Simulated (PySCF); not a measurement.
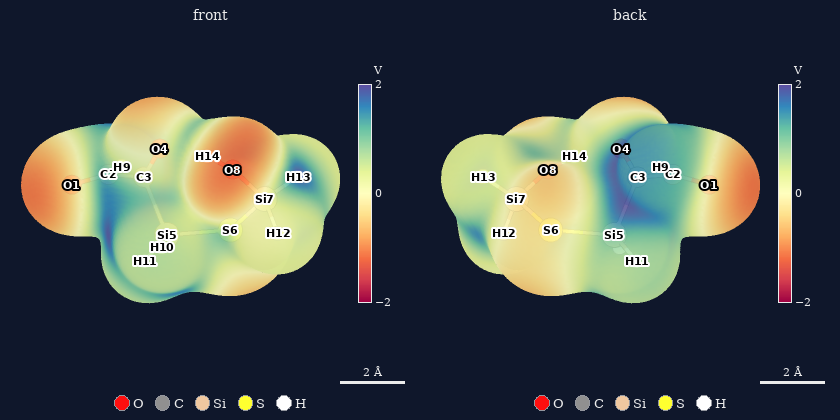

*C2H6O3SSi2 (SMILES O=CC(=O)[SiH2]S[SiH2]O). The electrostatic potential painted on the density surface at 0.002 e/bohr³, seen from the front and from behind; the colour scale runs from red (negative) to blue (positive).*

Geometry: GFN2-xTB.

The calculation used PySCF, PBE0/def2-SVPD, SCF density, gas phase.

Input

```
{"job": {"kind": "uv", "xc": "PBE0", "basis": "def2-SVPD", "nstates": 8, "ntriplets": 3}, "charge": 0, "multiplicity": 1}
O      3.560762     0.914904     0.615998
C      2.766413     0.046019     0.379911
C      1.319351     0.048311     0.632954
O      0.713264    -0.526710     1.511498
Si     0.371531     1.021797    -0.773778
S     -0.882202    -0.388369    -1.712137
Si    -2.507793    -0.774100    -0.254086
O     -1.971489    -0.534325     1.230502
H      3.027540    -0.833732    -0.254291
H     -0.321567     2.080554    -0.053205
H      1.325214     1.471121    -1.767744
H     -3.509604     0.241764    -0.517218
H     -2.851140    -2.147866    -0.574403
H     -1.040958    -0.619842     1.513834
```

Run with:

```sh
OMP_NUM_THREADS=1 python probes_run.py task.json out
```

**Which sites attract a positive test charge, and which a negative one?**

A positive charge is drawn to the negative regions and a negative charge to the positive ones. The most negative region (about −1.2 V) lies over O1 and O8, the most positive (about +1.9 V) over C2, C3, Si5 and Si7.

**What dipole moment does the calculation give?**

Its dipole moment is 1.42 D.

The TDDFT PBE0/def2-SVPD run behind this (14 atoms in its input) took 1.7 min of wall time on one thread of Arm Neoverse N1, with a peak memory of 0.93 GiB. The host was shared with other jobs, which can slow a run.
